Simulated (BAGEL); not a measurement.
**UHF/STO-3G (density fitting with qzvpp-jkfit) run of Si2H5 (SMILES [SiH2][SiH3])**

What is the vertical ionisation energy of Si2H5 at UHF/STO-3G (density fitting with qzvpp-jkfit)? 

Program for the calculation: BAGEL 1.2.2.

### Step 1. The system as given

Si2H5 has 7 atoms, charge 0, and is taken as a doublet. SMILES: `[SiH2][SiH3]`. The shape is that of a PBE0-D4/def2-TZVP optimisation.

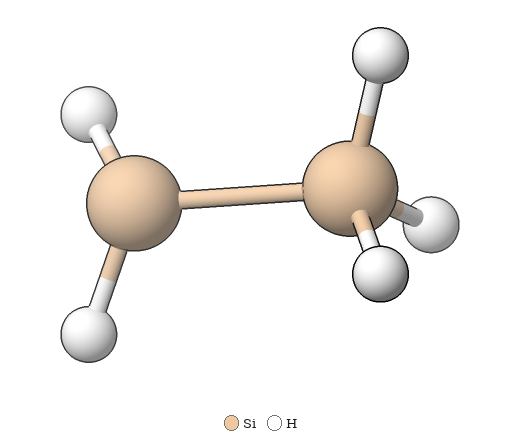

The structure, seen from a chosen angle (silicon light orange, hydrogen white).

### Step 2. A single-point energy at UHF/STO-3G (density fitting with qzvpp-jkfit)

File job.json:

```json
{ "bagel" : [

{
  "title" : "molecule",
  "basis" : "sto-3g",
  "df_basis" : "qzvpp-jkfit",
  "angstrom" : true,
  "geometry" : [
    { "atom" : "Si", "xyz" : [   -0.209600,   -1.361200,   -0.191100 ] },
    { "atom" : "Si", "xyz" : [    0.357900,    0.889200,   -0.062000 ] },
    { "atom" : "H", "xyz" : [   -0.002600,   -2.123900,    1.070300 ] },
    { "atom" : "H", "xyz" : [   -1.573600,   -1.624600,   -0.725600 ] },
    { "atom" : "H", "xyz" : [    0.210000,    1.502800,   -1.408000 ] },
    { "atom" : "H", "xyz" : [   -0.495800,    1.643100,    0.898600 ] },
    { "atom" : "H", "xyz" : [    1.774900,    1.006800,    0.372200 ] }
  ]
},
{ "title" : "uhf", "nopen" : 1 },
{ "title" : "print", "file" : "orbitals.molden", "orbitals" : true }

]}
```

Started as:

```sh
$ BAGEL_NUM_THREADS=1 BAGEL job.json > job.out
```

Log:

```text
* using 1 threads per process

  ===============================================================
  ===============================================================

  *** Geometry ***

  { "atom" : "Si", "xyz" : [     -0.396087,     -2.572295,     -0.361127 ] },
  { "atom" : "Si", "xyz" : [      0.676333,      1.680344,     -0.117163 ] },
  { "atom" : "H", "xyz" : [     -0.004913,     -4.013589,      2.022574 ] },
  { "atom" : "H", "xyz" : [     -2.973673,     -3.070049,     -1.371185 ] },
  { "atom" : "H", "xyz" : [      0.396842,      2.839880,     -2.660734 ] },
  { "atom" : "H", "xyz" : [     -0.936926,      3.105009,      1.698108 ] },
  { "atom" : "H", "xyz" : [      3.354075,      1.902576,      0.703356 ] },

  Number of auxiliary basis functions:      346

  Since a DF basis is specified, we compute 2- and 3-index integrals:
    o Being stored without compression. Storage requirement is 0.001 GB

  Number of basis functions:       23
  Number of electrons      :       33

    * METHOD: MOLECULE                             0.06

  *** Open-shell HF ***

  === Nuclear Repulsion ===
    82.7973840228

      * DIIS with orbital gradients will be used.

  === UHF iteration (sto-3g) ===
      0       -574.03568186          0.01436266           0.01
      1       -574.05606478          0.00413709           0.01
      2       -574.05828329          0.00155560           0.01
      3       -574.05886403          0.00031630           0.01
      4       -574.05895872          0.00011465           0.01
      5       -574.05899751          0.00002636           0.01
      6       -574.05900474          0.00001378           0.01
      7       -574.05900653          0.00000834           0.01
      8       -574.05900713          0.00000064           0.01
      9       -574.05900714          0.00000023           0.01
     10       -574.05900714          0.00000011           0.01
     11       -574.05900714          0.00000006           0.01
     12       -574.05900714          0.00000001           0.01
     13       -574.05900714          0.00000000           0.01
    * SCF iteration converged.

    * S^2 (UHF) is 0.7544

    * Permanent dipole moment:
           (   -0.106710,     0.096690,     0.120061) a.u.

    * METHOD: UHF                                  0.18

    * METHOD: PRINT                                0.00

  ===============================================================
```

Run time: 0.38 s. Hardware: 1 thread of Arm Neoverse V2, shared host.

### Step 3. The singlet cation at the same level

File calc.json:

```json
{ "bagel" : [

{
  "title" : "molecule",
  "basis" : "sto-3g",
  "df_basis" : "qzvpp-jkfit",
  "angstrom" : true,
  "geometry" : [
    { "atom" : "Si", "xyz" : [   -0.209600,   -1.361200,   -0.191100 ] },
    { "atom" : "Si", "xyz" : [    0.357900,    0.889200,   -0.062000 ] },
    { "atom" : "H", "xyz" : [   -0.002600,   -2.123900,    1.070300 ] },
    { "atom" : "H", "xyz" : [   -1.573600,   -1.624600,   -0.725600 ] },
    { "atom" : "H", "xyz" : [    0.210000,    1.502800,   -1.408000 ] },
    { "atom" : "H", "xyz" : [   -0.495800,    1.643100,    0.898600 ] },
    { "atom" : "H", "xyz" : [    1.774900,    1.006800,    0.372200 ] }
  ]
},
{ "title" : "hf", "charge" : 1 },
{ "title" : "print", "file" : "orbitals.molden", "orbitals" : true }

]}
```

Started as:

```sh
$ BAGEL_NUM_THREADS=1 BAGEL calc.json > calc.out
```

Log:

```text
* using 1 threads per process

  ===============================================================
  ===============================================================

  *** Geometry ***

  { "atom" : "Si", "xyz" : [     -0.396087,     -2.572295,     -0.361127 ] },
  { "atom" : "Si", "xyz" : [      0.676333,      1.680344,     -0.117163 ] },
  { "atom" : "H", "xyz" : [     -0.004913,     -4.013589,      2.022574 ] },
  { "atom" : "H", "xyz" : [     -2.973673,     -3.070049,     -1.371185 ] },
  { "atom" : "H", "xyz" : [      0.396842,      2.839880,     -2.660734 ] },
  { "atom" : "H", "xyz" : [     -0.936926,      3.105009,      1.698108 ] },
  { "atom" : "H", "xyz" : [      3.354075,      1.902576,      0.703356 ] },

  Number of auxiliary basis functions:      346

  Since a DF basis is specified, we compute 2- and 3-index integrals:
    o Being stored without compression. Storage requirement is 0.001 GB

  Number of basis functions:       23
  Number of electrons      :       33

    * METHOD: MOLECULE                             0.06

  *** RHF ***

  === Nuclear Repulsion ===
    82.7973840228

      * DIIS with orbital gradients will be used.

  === RHF iteration (sto-3g) ===
      0       -573.82137688          0.01361292           0.01
      1       -573.87021252          0.00235304           0.01
      2       -573.87144185          0.00060928           0.01
      3       -573.87156401          0.00006488           0.01
      4       -573.87156528          0.00001180           0.01
      5       -573.87156533          0.00000372           0.01
      6       -573.87156534          0.00000140           0.01
      7       -573.87156534          0.00000040           0.01
      8       -573.87156534          0.00000010           0.01
      9       -573.87156534          0.00000001           0.01
     10       -573.87156534          0.00000000           0.01
    * SCF iteration converged.

    * Permanent dipole moment:
           (    0.168659,     1.431933,     0.250052) a.u.

    * METHOD: HF                                   0.09

    * METHOD: PRINT                                0.00

  ===============================================================
```

Wall time 0.28 s (1 thread of Arm Neoverse V2, shared host).

### Step 4. Outcome

Level: UHF/STO-3G (density fitting with qzvpp-jkfit).

```
                                          quantity          value
                       doublet Si2H5: total energy  -574.05901 Eh
                      doublet Si2H5: dipole moment         0.48 D
                               doublet Si2H5: ⟨S²⟩          0.754
                      singlet cation: total energy  -573.87157 Eh
                       singlet cation: HOMO energy      -16.13 eV
                       singlet cation: LUMO energy       -4.07 eV
                     singlet cation: HOMO–LUMO gap       12.05 eV
vertical ionisation energy (to the singlet cation)       5.101 eV
```

What this shows: Removing an electron at fixed nuclei costs 5.10 eV (492 kJ/mol). In a minimal basis such a difference can be off by several eV, whatever the method.
